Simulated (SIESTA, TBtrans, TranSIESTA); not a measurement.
# two Au(100) faces with their outer planes 2.6 Å apart: electron transport, first of a series, part 3 of 4

Aim: the trend of the conductance over a series that starts from two Au(100) faces with their outer planes 2.6 Å apart. The current runs along the third cell vector; the first and last atoms are layers of the leads.

SIESTA 5.4.2, TranSIESTA 5.4.2 and TBtrans 5.4.2; PBEsol, numerical atomic orbitals (DZP), PseudoDojo norm-conserving files converted to PSML; Green functions with half-infinite leads (the session's first sound run).

So far, transmission at the Fermi level: step 4 (transmission at zero bias, case gap 2.6 Å) 0.802; step 6 (another cell, case gap 3.1 Å) 0.583. Also open channels of the lead: step 4 0.929.

## Step 8: Transmission at zero bias, case gap 3.6 Å

This step: PBEsol, numerical atomic orbitals (DZP), PseudoDojo norm-conserving files converted to PSML; open system by non-equilibrium Green functions (TBtrans 5.4.2).

TBT.fdf

```
TS.Voltage 0 eV
%block TBT.k
  18 0 0 0.0
  0 18 0 0.0
  0 0 1 0.0
%endblock TBT.k
%block TBT.Contour.line
  from -1.02 eV to 1.02 eV
  delta 0.04 eV
  method mid-rule
%endblock TBT.Contour.line
TBT.T.Bulk true
TBT.DOS.Gf true
TBT.T.Eig 0
TBT.Elecs.Eta 0.0001 eV
%include DEV.fdf
```

Launch:

```sh
OMP_NUM_THREADS=1 mpirun -n 4 tbtrans TBT.fdf > s2.tbt0.out
```

Output:

```text
[set-up: chosen lines alone; mixer, timer, moment and ruler lines and repeats of a warning are left out throughout]
                           *  WELCOME TO TBtrans  *
reinit: Reading from file TBT.fdf
reinit: System Label: DEV
tbt: Number of transport k-points = 164
tbt: Electronic temperature (reference)             =  300.0000 K
tbt: No applied bias
tbt:           >> Electrodes <<
tbt: >> Left
tbt:   Chemical shift                               =    0.000000 eV
tbt:   Electronic temperature                       =  300.000000 K
[...]
tbt:   Chemical shift                               =    0.000000 eV
tbt:   Electronic temperature                       =  300.000000 K
tbt:   Electrode self-energy imaginary Eta          =  0.1000E-03 eV
ts:              >> TBtrans contour <<
 Left principal cell is perfect!
 Right principal cell is perfect!
Region (4): [A]-device
  [ 5 -- 8 ]
  [ 1 -- 4 ]
  [ 5 -- 6 ]
  [ 9 -- 12 ]
  [ 7 -- 8 ]
Region (3): [TRI] device region
tbt: [memory] sum of electrode and sparse: 3.335 MB
tbt: Estimated file size of DEV.TBT.nc: 7.379 MB
[...]
Currents (ensure entire Fermi function window):
Left -> Right, V [V] / I [A]:  0.00000     V /  0.00000     A
Left -> Right, V [V] / P [W]:  0.00000     V /  0.00000     W
```

Wall time 1.7 min (4 MPI ranks of Arm Neoverse V1, shared host); peak memory 0.22 GiB.

One spin. Transmission against energy, zero at the Fermi level:

```
energy (eV)  transmission
     -1.000         0.318
     -0.800         0.311
     -0.600         0.326
     -0.400         0.340
     -0.200         0.354
      0.000         0.368
      0.200         0.382
      0.400         0.397
      0.600         0.409
      0.800         0.414
      1.000         0.429
```

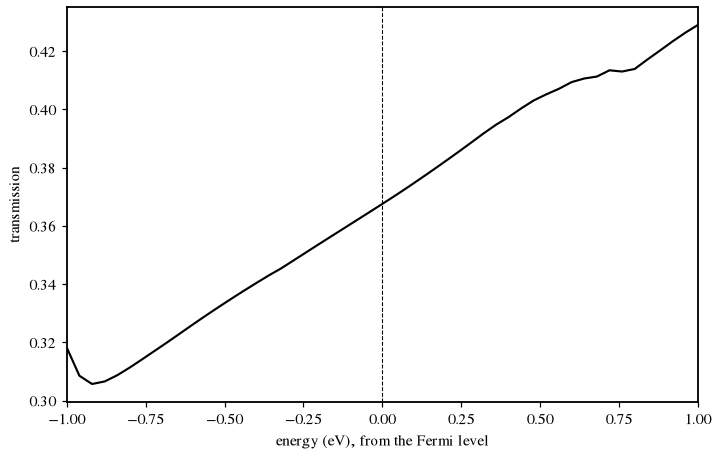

Transmission, plotted against energy.

The conductance is 0.368 G0, 0.46 times that of the case gap 2.6 Å. By hand: Mott's formula S = −(π²k²T/3e) d ln T/dE has the factor 7.33 µV/K × eV at 300 K; T(−0.05 eV) = 0.3641 and T(+0.05 eV) = 0.3710 give a slope of 0.190 per eV and S ≈ -1.39 µV/K, against -1.40 from the full integral. Per area that is a resistance of 0.00305 Ω µm², or 1.85 fΩ m² once the contact resistance of the lead's 0.9309 channels (thermal mean) is taken off.

## Step 9: The junction at zero bias, case gap 4.1 Å

This step: PBEsol, numerical atomic orbitals (DZP), PseudoDojo norm-conserving files converted to PSML; open system by non-equilibrium Green functions (TranSIESTA 5.4.2).

Changed here: gap 4.1 Å.

DEV.fdf

```
SystemLabel DEV
NumberOfAtoms 12
NumberOfSpecies 1
%block ChemicalSpeciesLabel
  1 79 Au
%endblock ChemicalSpeciesLabel
LatticeConstant 1.0 Ang
%block LatticeVectors
  2.948635 0.000000 0.000000
  0.000000 2.948635 0.000000
  0.000000 0.000000 27.035000
%endblock LatticeVectors
AtomicCoordinatesFormat Ang
%block AtomicCoordinatesAndAtomicSpecies
  0.000000 0.000000 1.042500 1
  1.474318 1.474318 3.127500 1
  0.000000 0.000000 5.212500 1
  1.474318 1.474318 7.297500 1
  0.000000 0.000000 9.382500 1
  1.474318 1.474318 11.467500 1
  0.000000 0.000000 15.567500 1
  1.474318 1.474318 17.652500 1
  0.000000 0.000000 19.737500 1
  1.474318 1.474318 21.822500 1
  0.000000 0.000000 23.907500 1
  1.474318 1.474318 25.992500 1
%endblock AtomicCoordinatesAndAtomicSpecies
XC.Functional GGA
XC.Authors PBEsol
PAO.BasisSize DZP
PAO.EnergyShift 0.01 Ry
PAO.SplitNorm 0.15
Mesh.Cutoff 300 Ry
ElectronicTemperature 300 K
Spin non-polarized
MaxSCFIterations 200
SCF.MustConverge true
SCF.DM.Tolerance 0.002
SCF.H.Tolerance 0.03 eV
TS.SCF.DM.Tolerance 0.0001
TS.SCF.H.Tolerance 2.205e-04 Ry
SCF.Mixer.Method Pulay
SCF.Mixer.Weight 0.05
SCF.Mixer.History 10
WriteMullikenPop 1
%block kgrid.MonkhorstPack
  10 0 0 0.0
  0 10 0 0.0
  0 0 2 0.0
%endblock kgrid.MonkhorstPack
%block TS.Elecs
  Left
  Right
%endblock TS.Elecs
%block TS.Elec.Left
  HS ELEC.TSHS
  DM-init bulk
  chemical-potential Left
  semi-inf-direction -A3
  electrode-position 1
  bulk true
  Eta 0.0001 eV
  Out-of-core true
  tbt.Out-of-core false
%endblock TS.Elec.Left
%block TS.Elec.Right
  HS ELEC.TSHS
  DM-init bulk
  chemical-potential Right
  semi-inf-direction +A3
  electrode-position end -1
  bulk true
  Eta 0.0001 eV
  Out-of-core true
  tbt.Out-of-core false
%endblock TS.Elec.Right
%block TS.ChemPots
  Left
  Right
%endblock TS.ChemPots
%block TS.ChemPot.Left
  mu V/2
  contour.eq
    begin
      C-Left
      T-Left
    end
%endblock TS.ChemPot.Left
%block TS.Contour.C-Left
  part circle
  from -130.0 eV + V/2 to -10 kT + V/2
  points 40
  method g-legendre
%endblock TS.Contour.C-Left
%block TS.Contour.T-Left
  part tail
  from prev to inf
  points 10
  method g-fermi
%endblock TS.Contour.T-Left
%block TS.ChemPot.Right
  mu -V/2
  contour.eq
    begin
      C-Right
      T-Right
    end
%endblock TS.ChemPot.Right
%block TS.Contour.C-Right
  part circle
  from -130.0 eV - V/2 to -10 kT - V/2
  points 40
  method g-legendre
%endblock TS.Contour.C-Right
%block TS.Contour.T-Right
  part tail
  from prev to inf
  points 10
  method g-fermi
%endblock TS.Contour.T-Right
TS.Elecs.Neglect.Principal true
TS.Contours.Eq.Pole 2.5 eV
%block TS.Contours.nEq
  neq
%endblock TS.Contours.nEq
%block TS.Contour.nEq.neq
  part line
  from -|V|/2 - 5 kT to |V|/2 + 5 kT
  delta 0.02 eV
  method mid-rule
%endblock TS.Contour.nEq.neq
Diag.ParallelOverK true
SaveElectrostaticPotential true
DM.UseSaveDM true
SolutionMethod transiesta
TS.Voltage 0 eV
TS.SCF.dQ.Converge false
TS.Contours.nEq.Eta 0.005 eV
```

Launch:

```sh
OMP_NUM_THREADS=1 mpirun -n 4 siesta DEV.fdf > s3.scf0.out
```

Output:

```text
[...]
initatomlists: Number of atoms, orbitals, and projectors:     12   228   300
siesta: k-grid: Number of k-points = 116
ts: Voltage                                         =    0.0000 Volts
Attempting to read DM, EDM from TSDE file... Failed...
Attempting to read DM from file... Failed...
InitMesh: MESH = 32 x 32 x 288 = 294912
[...]
iscf     Eharris(eV)        E_KS(eV)     FreeEng(eV)     dDmax    Ef(eV) dHmax(eV)
[...]
ts-scf:    7   -57857.122024   -57857.128149   -57857.128149  0.000259 -2.464715  0.033622
[...]
ts-scf:    9   -57857.131350   -57857.130701   -57857.130701  0.000072 -2.464715  0.006730
ts-q:    75.400    75.406     0.598    75.406     0.598  0.901E-03
ts-scf:   10   -57857.135916   -57857.133339   -57857.133339  0.000069 -2.464715  0.001007
[...]
SCF Convergence by DM+H criterion
max |DM_out - DM_in|         :     0.0000691628
max |H_out - H_in|      (eV) :     0.0010067560
     Q(TS) - Q(dev)          :     0.0009006552
SCF cycle converged after 10 iterations
Total charge                  [Q]  :    228.00090
Excess charge                [dQ]  :  9.00655E-04
siesta:         Total =  -48121.464237
siesta:         Fermi =      -2.464715
Job completed
```

Run time: 76 s. Hardware: 4 MPI ranks; peak memory 0.76 GiB.

The potential energy less E_F, planar mean oscillates, so the rows of the table below give means over windows of 2.07 Å about each position, cut where the curve ends. Its maxima inside the range that stand out by 2 % of the span (Å: eV): 2.1: -0.708, 4.1: -0.736, 6.3: -0.717, 8.4: -0.686, 10.4: -0.589, 13.5: 4.54, 16.6: -0.589, 18.7: -0.686, 20.7: -0.717, 22.9: -0.736, 25.0: -0.708. Its minima: 1.0: -25.4, 3.1: -25.4, 5.3: -25.3, 7.3: -25.4, 9.4: -25.5, 11.5: -25.2, 15.6: -25.2, 17.6: -25.5, 19.7: -25.4, 21.8: -25.3, 23.9: -25.4, 26.0: -25.4.

Electrostatic, planar mean. The potential energy less E_F, planar mean by z; means over each step:

```
z (Å)  potential energy less E_F, planar mean (eV)
 1.03                                        -11.8
 3.10                                        -11.8
 5.17                                        -11.8
 7.24                                        -11.8
 9.31                                        -11.8
11.38                                        -11.4
13.45                                         3.82
15.52                                        -11.2
17.59                                        -11.8
19.66                                        -11.8
21.73                                        -11.8
23.80                                        -11.8
25.87                                        -11.8
```

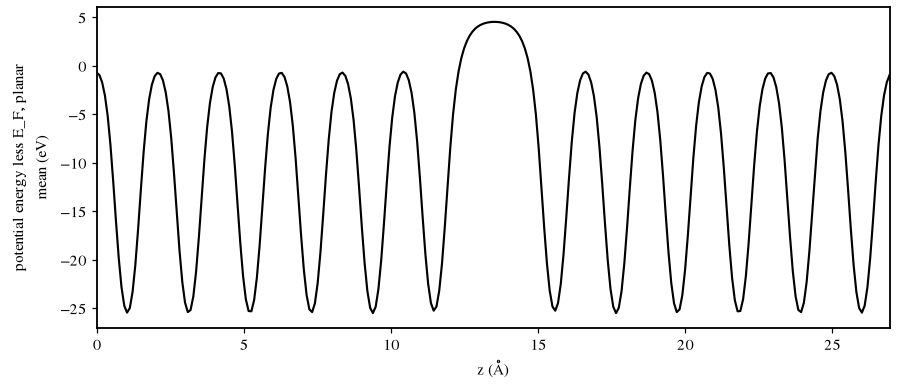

Potential energy less E_F, planar mean, plotted against z.

The open region is not held to a fixed charge; it ends 9.0e-4 electron over neutrality, which is small.

## Step 10: T(E) at 0 V, case gap 4.1 Å

This step: PBEsol, numerical atomic orbitals (DZP), PseudoDojo norm-conserving files converted to PSML; open system by non-equilibrium Green functions (TBtrans 5.4.2).

TBT.fdf is that of step 8.

Launch:

```sh
OMP_NUM_THREADS=1 mpirun -n 4 tbtrans TBT.fdf > s3.tbt0.out
```

Output:

```text
[set-up: chosen lines alone; mixer, timer, moment and ruler lines and repeats of a warning are left out throughout]
                           *  WELCOME TO TBtrans  *
reinit: Reading from file TBT.fdf
reinit: System Label: DEV
tbt: Number of transport k-points = 164
tbt: Electronic temperature (reference)             =  300.0000 K
tbt: No applied bias
tbt:           >> Electrodes <<
tbt: >> Left
tbt:   Chemical shift                               =    0.000000 eV
tbt:   Electronic temperature                       =  300.000000 K
[...]
tbt:   Chemical shift                               =    0.000000 eV
tbt:   Electronic temperature                       =  300.000000 K
tbt:   Electrode self-energy imaginary Eta          =  0.1000E-03 eV
ts:              >> TBtrans contour <<
 Left principal cell is perfect!
 Right principal cell is perfect!
Region (4): [A]-device
  [ 5 -- 8 ]
  [ 1 -- 4 ]
  [ 5 -- 6 ]
  [ 9 -- 12 ]
  [ 7 -- 8 ]
Region (3): [TRI] device region
tbt: [memory] sum of electrode and sparse: 3.329 MB
tbt: Estimated file size of DEV.TBT.nc: 7.379 MB
[...]
Currents (ensure entire Fermi function window):
Left -> Right, V [V] / I [A]:  0.00000     V /  0.00000     A
Left -> Right, V [V] / P [W]:  0.00000     V /  0.00000     W
```

Wall time 1.7 min (4 MPI ranks); peak memory 0.19 GiB.

One spin. Transmission against energy, zero at the Fermi level:

```
energy (eV)  transmission
     -1.000         0.147
     -0.880         0.147
     -0.760         0.152
     -0.640         0.157
     -0.520         0.162
     -0.400         0.168
     -0.280         0.173
     -0.160         0.180
     -0.040         0.186
      0.000         0.188
      0.040         0.190
      0.160         0.197
      0.280         0.205
      0.400         0.212
      0.520         0.220
      0.640         0.226
      0.760         0.232
      0.880         0.240
      1.000         0.248
```

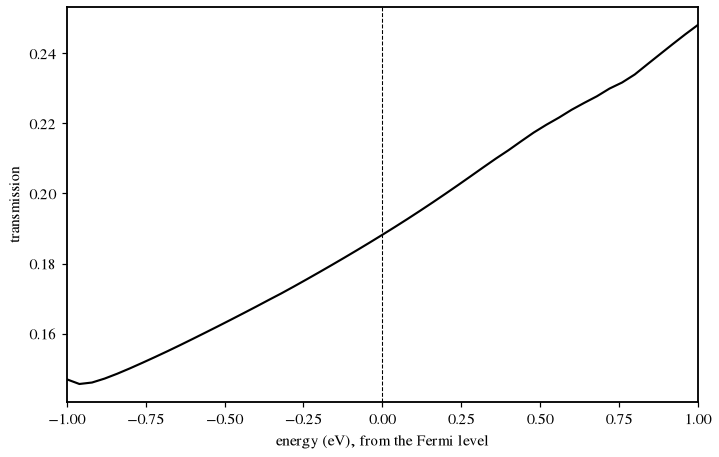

Transmission against energy.

The conductance is 0.188 G0, 0.23 times that of the case gap 2.6 Å. The thermopower is negative, since T(E) rises through the Fermi level. By hand: Mott's formula S = −(π²k²T/3e) d ln T/dE has the factor 7.33 µV/K × eV at 300 K; T(−0.05 eV) = 0.1854 and T(+0.05 eV) = 0.1910 give a slope of 0.296 per eV and S ≈ -2.17 µV/K, against -2.17 from the full integral. Per area that is a resistance of 0.00596 Ω µm², or 4.76 fΩ m² once the contact resistance of the lead's 0.9309 channels (thermal mean) is taken off.

## Step 11: Self-consistent junction, 0 V, case gap 4.6 Å

This step: PBEsol, numerical atomic orbitals (DZP), PseudoDojo norm-conserving files converted to PSML; open system by non-equilibrium Green functions (TranSIESTA 5.4.2).

Changed here: gap 4.6 Å.

DEV.fdf: that of step 9 with these lines changed.

```diff
@@ -10,3 +10,3 @@
   0.000000 2.948635 0.000000
-  0.000000 0.000000 27.035000
+  0.000000 0.000000 27.535000
 %endblock LatticeVectors
@@ -20,8 +20,8 @@
   1.474318 1.474318 11.467500 1
-  0.000000 0.000000 15.567500 1
-  1.474318 1.474318 17.652500 1
-  0.000000 0.000000 19.737500 1
-  1.474318 1.474318 21.822500 1
-  0.000000 0.000000 23.907500 1
-  1.474318 1.474318 25.992500 1
+  0.000000 0.000000 16.067500 1
+  1.474318 1.474318 18.152500 1
+  0.000000 0.000000 20.237500 1
+  1.474318 1.474318 22.322500 1
+  0.000000 0.000000 24.407500 1
+  1.474318 1.474318 26.492500 1
 %endblock AtomicCoordinatesAndAtomicSpecies
```

Launch:

```sh
OMP_NUM_THREADS=1 mpirun -n 4 siesta DEV.fdf > s4.scf0.out
```

Output:

```text
[...]
initatomlists: Number of atoms, orbitals, and projectors:     12   228   300
siesta: k-grid: Number of k-points = 116
ts: Voltage                                         =    0.0000 Volts
Attempting to read DM, EDM from TSDE file... Failed...
Attempting to read DM from file... Failed...
InitMesh: MESH = 32 x 32 x 288 = 294912
[...]
iscf     Eharris(eV)        E_KS(eV)     FreeEng(eV)     dDmax    Ef(eV) dHmax(eV)
[...]
ts-scf:   13   -57856.957850   -57856.957092   -57856.957092  0.000179 -2.488099  0.014652
[...]
ts-scf:   15   -57856.958913   -57856.959012   -57856.959012  0.000022 -2.488099  0.006247
ts-q:    75.399    75.406     0.598    75.406     0.598 -0.172E-03
ts-scf:   16   -57856.959895   -57856.959417   -57856.959417  0.000049 -2.488099  0.000378
[...]
SCF Convergence by DM+H criterion
max |DM_out - DM_in|         :     0.0000488212
max |H_out - H_in|      (eV) :     0.0003784464
     Q(TS) - Q(dev)          :    -0.0001721425
SCF cycle converged after 16 iterations
Total charge                  [Q]  :    227.99983
Excess charge                [dQ]  : -1.72143E-04
siesta:         Total =  -48121.290314
siesta:         Fermi =      -2.488099
Job completed
```

It took 92 s on 4 MPI ranks; peak memory 0.76 GiB.

The potential energy less E_F, planar mean oscillates, so the rows of the table below give means over windows of 2.1 Å about each position, cut where the curve ends. Its maxima inside the range that stand out by 2 % of the span (Å: eV): 2.1: -0.685, 4.2: -0.713, 6.2: -0.723, 8.3: -0.688, 10.4: -0.598, 13.8: 4.33, 17.1: -0.598, 19.2: -0.688, 21.3: -0.723, 23.3: -0.713, 25.4: -0.685. Its minima: 1.1: -25.4, 3.2: -25.4, 5.3: -25.3, 7.3: -25.4, 9.4: -25.5, 11.5: -25.3, 16.1: -25.3, 18.2: -25.5, 20.3: -25.4, 22.3: -25.3, 24.4: -25.4, 26.5: -25.4.

Electrostatic, planar mean. Potential energy less E_F, planar mean against z; means over each step:

```
z (Å)  potential energy less E_F, planar mean (eV)
 1.05                                        -11.6
 3.15                                        -11.6
 5.25                                        -11.6
 7.35                                        -11.6
 9.45                                        -11.6
11.55                                        -11.0
13.65                                         4.03
15.75                                        -10.4
17.85                                        -11.6
19.95                                        -11.6
22.05                                        -11.6
24.15                                        -11.6
26.25                                        -11.6
```

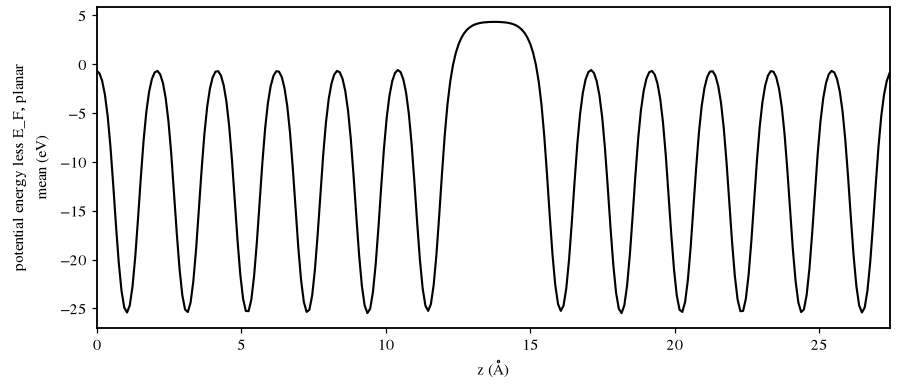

Potential energy less E_F, planar mean against z.

The open region is not held to a fixed charge; it ends 1.7e-4 electron under neutrality, which is small.

## Step 12: Transmission at zero bias, case gap 4.6 Å

This step: PBEsol, numerical atomic orbitals (DZP), PseudoDojo norm-conserving files converted to PSML; open system by non-equilibrium Green functions (TBtrans 5.4.2).

TBT.fdf is that of step 10.

Launch:

```sh
OMP_NUM_THREADS=1 mpirun -n 4 tbtrans TBT.fdf > s4.tbt0.out
```

Output:

```text
[set-up: chosen lines alone; mixer, timer, moment and ruler lines and repeats of a warning are left out throughout]
                           *  WELCOME TO TBtrans  *
reinit: Reading from file TBT.fdf
reinit: System Label: DEV
tbt: Number of transport k-points = 164
tbt: Electronic temperature (reference)             =  300.0000 K
tbt: No applied bias
tbt:           >> Electrodes <<
tbt: >> Left
tbt:   Chemical shift                               =    0.000000 eV
tbt:   Electronic temperature                       =  300.000000 K
[...]
tbt:   Chemical shift                               =    0.000000 eV
tbt:   Electronic temperature                       =  300.000000 K
tbt:   Electrode self-energy imaginary Eta          =  0.1000E-03 eV
ts:              >> TBtrans contour <<
 Left principal cell is perfect!
 Right principal cell is perfect!
Region (4): [A]-device
  [ 5 -- 8 ]
  [ 1 -- 4 ]
  [ 5 -- 6 ]
  [ 9 -- 12 ]
  [ 7 -- 8 ]
Region (4): [TRI] device region
tbt: [memory] sum of electrode and sparse: 3.303 MB
tbt: Estimated file size of DEV.TBT.nc: 7.379 MB
[...]
Currents (ensure entire Fermi function window):
Left -> Right, V [V] / I [A]:  0.00000     V /  0.00000     A
Left -> Right, V [V] / P [W]:  0.00000     V /  0.00000     W
```

Run time: 1.7 min. Hardware: 4 MPI ranks; peak memory 0.2 GiB.

One spin. Table of transmission by energy, zero at the Fermi level:

```
energy (eV)  transmission
     -1.000        0.0403
     -0.880        0.0415
     -0.760        0.0433
     -0.640        0.0451
     -0.520        0.0472
     -0.400        0.0493
     -0.280        0.0516
     -0.160        0.0541
     -0.040        0.0568
      0.000        0.0578
      0.040        0.0587
      0.160        0.0618
      0.280        0.0651
      0.400        0.0685
      0.520        0.0722
      0.640        0.0758
      0.760        0.0796
      0.880        0.0844
      1.000        0.0899
```

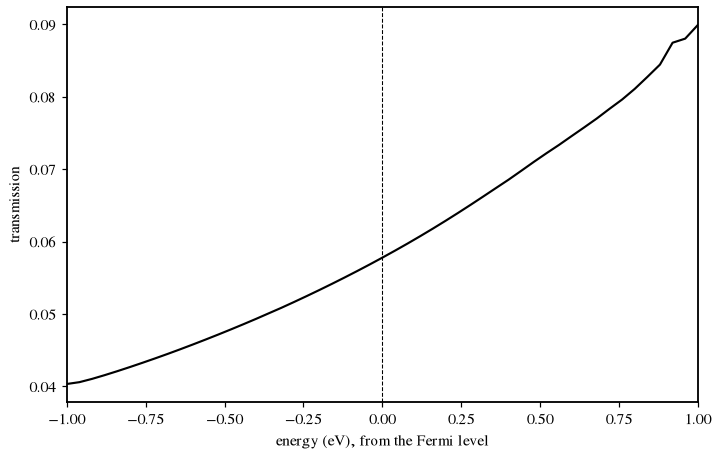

Transmission, plotted against energy.

The conductance is 0.0578 G0, 0.072 times that of the case gap 2.6 Å. The thermopower is negative, since T(E) rises through the Fermi level. Per area that is a resistance of 0.0194 Ω µm², or 18.2 fΩ m² once the contact resistance of the lead's 0.9309 channels (thermal mean) is taken off.

[end of part 3 of 4]

[Logs are printed without paths, hosts, clocks, repeated set-up lines and the standing remarks that a program may print on its own settings, such as how far it seeks lower states.]

[Hosts, paths, dates, database ids (printed as entryN), source tags and the programs' standing remarks are cut or masked in the printed files.]

[The hand estimate by Mott's formula is printed only where it lies within 25 % of the full integral.]
